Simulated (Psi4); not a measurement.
**CH5BN2 (SMILES NC1BN1) at BHLYP/cc-pVDZ**

What is the vertical singlet–triplet gap of CH5BN2 at BHLYP/cc-pVDZ? 

Program for the calculation: Psi4 1.11.

1 further run of the same task is left out (it didn't finish).

**1. The system as given**

CH5BN2 has 9 atoms, charge 0, and is taken as a singlet. SMILES: `NC1BN1`. The shape is that of a PBE0-D4/def2-TZVP optimisation. This is one conformer, not always the lowest.

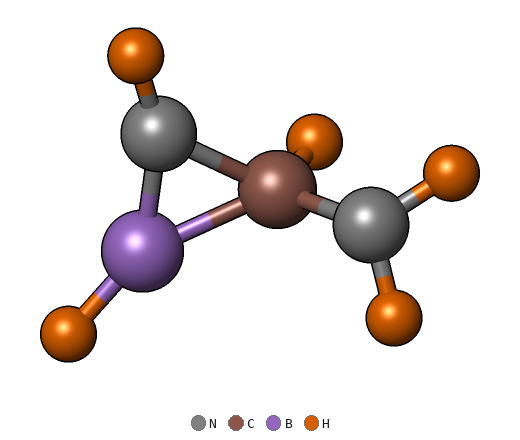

Viewed from a chosen angle; nitrogen grey, carbon brown, boron purple, hydrogen orange.

**2. The energy at BHLYP/cc-pVDZ**

File job.json:

```json
{
 "schema_name": "qcschema_input",
 "schema_version": 1,
 "molecule": {
  "schema_name": "qcschema_molecule",
  "schema_version": 2,
  "symbols": ["N", "C", "B", "N", "H", "H", "H", "H", "H"],
  "geometry": [0.27004186, 2.25708888, -1.21055856, -0.68823825, -0.14588686, -0.42008612, 1.11720608, -2.25652197, 0.57296496, -0.24660926, -0.88798231, 2.21381415, 1.48154528, 2.11157997, -2.67774192, -1.11474944, 3.48200936, -1.68639159, -2.58212178, -0.59942113, -1.10114341, 2.67245069, -3.85315157, 0.36792968, -0.74228442, -0.19501974, 3.90852054],
  "molecular_charge": 0,
  "molecular_multiplicity": 1,
  "fix_symmetry": "c1",
  "fix_com": true,
  "fix_orientation": true
 },
 "driver": "energy",
 "model": {
  "method": "bhhlyp",
  "basis": "cc-pVDZ"
 },
 "keywords": {
  "puream": true,
  "e_convergence": 1e-09,
  "d_convergence": 1e-08,
  "scf_type": "pk",
  "dft_radial_points": 99,
  "dft_spherical_points": 590,
  "scf_properties": ["LOWDIN_CHARGES", "MAYER_INDICES", "MULLIKEN_CHARGES"]
 }
}
```

On the command line:

```
$ psi4 --qcschema job.json -n 1 --memory 1600MB
```

stdout:

```text
[...]
  Running in c1 symmetry.
[...]
  Nuclear repulsion =  109.448343824490209
[...]
  Multiplicity = 1
[...]
  Nalpha       = 15
  Nbeta        = 15
[...]
    Number of basis functions: 81
[...]
   @RKS iter   1:  -175.10962100503380   -2.71732e-01   8.44236e-03 ADIIS/DIIS
[...]
   @RKS iter  12:  -175.33332309415934   -1.79057e-12   3.52062e-09 DIIS
[...]
    Orbital Energies [Eh]
    ---------------------
    Doubly Occupied:
       1A    -14.801677     2A    -14.777405     3A    -10.625255
       4A     -7.085273     5A     -1.051840     6A     -0.962951
       7A     -0.721093     8A     -0.622883     9A     -0.551826
      10A     -0.522202    11A     -0.504493    12A     -0.421856
      13A     -0.342341    14A     -0.322232    15A     -0.291280
[...]
  @RKS Final Energy:  -175.33332309415934
   => Energetics <=
    Nuclear Repulsion Energy =            109.4483438244902089
    One-Electron Energy =                -452.9414978953213904
    Two-Electron Energy =                 181.2413188875725609
    DFT Exchange-Correlation Energy =     -13.0814879109007212
    Empirical Dispersion Energy =           0.0000000000000000
    VV10 Nonlocal Energy =                  0.0000000000000000
    Total Energy =                       -175.3333230941593399
[...]
 Multipole Moments:
 ------------------------------------------------------------------------------------
     Multipole            Electronic (a.u.)      Nuclear  (a.u.)        Total (a.u.)
 ------------------------------------------------------------------------------------
 L = 1.  Multiply by 2.5417464519 to convert [e a0] to [Debye]
 Dipole X            :         -1.6902017            1.3354694           -0.3547322
 Dipole Y            :          1.8366920           -1.6281881            0.2085038
 Dipole Z            :         -6.2485400            6.1782705           -0.0702695
 Magnitude           :                                                    0.4174286
[...]
  Mulliken Charges: (a.u.)
   Center  Symbol    Alpha    Beta     Spin     Total
       1     N     3.60642  3.60642  0.00000 -0.21285
       2     C     2.96225  2.96225  0.00000  0.07551
       3     B     2.50922  2.50922  0.00000 -0.01844
       4     N     3.52673  3.52673  0.00000 -0.05347
       5     H     0.45588  0.45588  0.00000  0.08823
       6     H     0.46457  0.46457  0.00000  0.07086
       7     H     0.50138  0.50138  0.00000 -0.00277
       8     H     0.51870  0.51870  0.00000 -0.03740
       9     H     0.45484  0.45484  0.00000  0.09033
   Total alpha = 15.00000, Total beta = 15.00000, Total charge =  0.00000
[...]
```

The result, in JSON:

```text
{
 "driver": "energy",
 "model": {
  "method": "bhhlyp",
  "basis": "cc-pVDZ"
 },
 "success": true,
 "return_result": -175.33332309415934,
 "properties": {
  "calcinfo_nbasis": 81,
  "calcinfo_nmo": 81,
  "calcinfo_nalpha": 15,
  "calcinfo_nbeta": 15,
  "calcinfo_natom": 9,
  "nuclear_repulsion_energy": 109.44834382449021,
  "return_energy": -175.33332309415934,
  "scf_one_electron_energy": -452.9414978953214,
  "scf_two_electron_energy": 181.24131888757256,
  "scf_xc_energy": -13.081487910900721,
  "scf_dipole_moment": [-0.3547322341351251, 0.20850384621542006, -0.07026945931381157],
  "scf_total_energy": -175.33332309415934,
  "scf_iterations": 12
 }
}
```

It took 20 s on 1 thread of Intel Xeon Platinum 8375C at 2.90GHz (Ice Lake), shared host; peak memory 0.9 GiB.

**3. The triplet**

File calc.py:

```python
import psi4

psi4.set_memory('1600 MB')
psi4.set_num_threads(1)
psi4.set_output_file('ch5bn2.out', False)

molecule = psi4.geometry("""
0 3
N      0.142900     1.194400    -0.640600
C     -0.364200    -0.077200    -0.222300
B      0.591200    -1.194100     0.303200
N     -0.130500    -0.469900     1.171500
H      0.784000     1.117400    -1.417000
H     -0.589900     1.842600    -0.892400
H     -1.366400    -0.317200    -0.582700
H      1.414200    -2.039000     0.194700
H     -0.392800    -0.103200     2.068300
symmetry c1
no_reorient
no_com
""")

psi4.set_options({
    'basis': 'cc-pVDZ',
    'reference': 'uks',
    'puream': True,
    'e_convergence': 1e-09,
    'd_convergence': 1e-08,
    'scf_type': 'pk',
    'dft_radial_points': 99,
    'dft_spherical_points': 590,
    'maxiter': 100,
})

e, wfn = psi4.energy('bhhlyp', return_wfn=True)
psi4.oeprop(wfn, 'DIPOLE', 'QUADRUPOLE', 'MAYER_INDICES', title='BHHLYP')
print(f'bhhlyp energy: {e:.10f} Eh')
```

On the command line:

```
$ python calc.py
```

ch5bn2.out:

```text
[...]
  Running in c1 symmetry.
[...]
  Nuclear repulsion =  109.448343715886125
[...]
  Multiplicity = 3
[...]
  Nalpha       = 16
  Nbeta        = 14
[...]
    Number of basis functions: 81
[...]
   @UKS iter   1:  -174.86899661421154   -3.11079e-02   8.09408e-03 DIIS/ADIIS
[...]
   @UKS iter  57:  -175.12966017217065   -2.42153e-11   3.76029e-09 DIIS
[...]
   @S^2 Observed:                2.010595839E+00
[...]
    Orbital Energies [Eh]
    ---------------------
    Alpha Occupied:
       1A    -14.896147     2A    -14.805554     3A    -10.651675
       4A     -7.038592     5A     -1.128299     6A     -0.999757
       7A     -0.781036     8A     -0.670268     9A     -0.592602
      10A     -0.558969    11A     -0.525568    12A     -0.451399
      13A     -0.426376    14A     -0.349662    15A     -0.317158
      16A     -0.113907
    Alpha Virtual:
      17A      0.078487    18A      0.100718    19A      0.133575
      20A      0.157104    21A      0.195168    22A      0.206103
      23A      0.238816    24A      0.301223    25A      0.350565
[...]
  @UKS Final Energy:  -175.12966017217065
   => Energetics <=
    Nuclear Repulsion Energy =            109.4483437158861250
    One-Electron Energy =                -451.9615684818272712
    Two-Electron Energy =                 180.4491102297520513
    DFT Exchange-Correlation Energy =     -13.0655456359815876
    Empirical Dispersion Energy =           0.0000000000000000
    VV10 Nonlocal Energy =                  0.0000000000000000
    Total Energy =                       -175.1296601721706452
[...]
 Multipole Moments:
 ------------------------------------------------------------------------------------
     Multipole            Electronic (a.u.)      Nuclear  (a.u.)        Total (a.u.)
 ------------------------------------------------------------------------------------
 L = 1.  Multiply by 2.5417464519 to convert [e a0] to [Debye]
 Dipole X            :         -2.4186270            1.3354695           -1.0831576
 Dipole Y            :          2.6527932           -1.6281880            1.0246051
 Dipole Z            :         -5.8631225            6.1782706            0.3151481
 Magnitude           :                                                    1.5239306
 L = 2.  Multiply by 1.3450342976 to convert [e a0^2] to [Debye ang]
 Quadrupole XX       :        -47.1059121           27.8169242          -19.2889879
 Quadrupole XY       :         15.8318920          -15.5611046            0.2707874
[...]
```

The script printed:

```text
bhhlyp energy: -175.1296601722 Eh
```

Wall time 2 min (1 thread of Intel Xeon Platinum 8375C at 2.90GHz (Ice Lake), shared host); peak memory 0.9 GiB.

**4. Summary of results**

At BHLYP/cc-pVDZ:

| quantity | value |
| --- | --- |
| singlet: total energy | -175.33332 Eh |
| singlet: dipole moment | 1.06 D |
| singlet: HOMO energy | -7.93 eV |
| singlet: LUMO energy | 1.70 eV |
| singlet: HOMO–LUMO gap | 9.63 eV |
| triplet: total energy | -175.12966 Eh |
| triplet: dipole moment | 3.87 D |
| triplet: HOMO energy (highest over α and β) | -3.10 eV |
| triplet: ⟨S²⟩ | 2.011 |
| vertical energy of the triplet above the singlet | 5.542 eV |

At this shape the triplet lies 5.54 eV (128 kcal/mol) above the singlet.
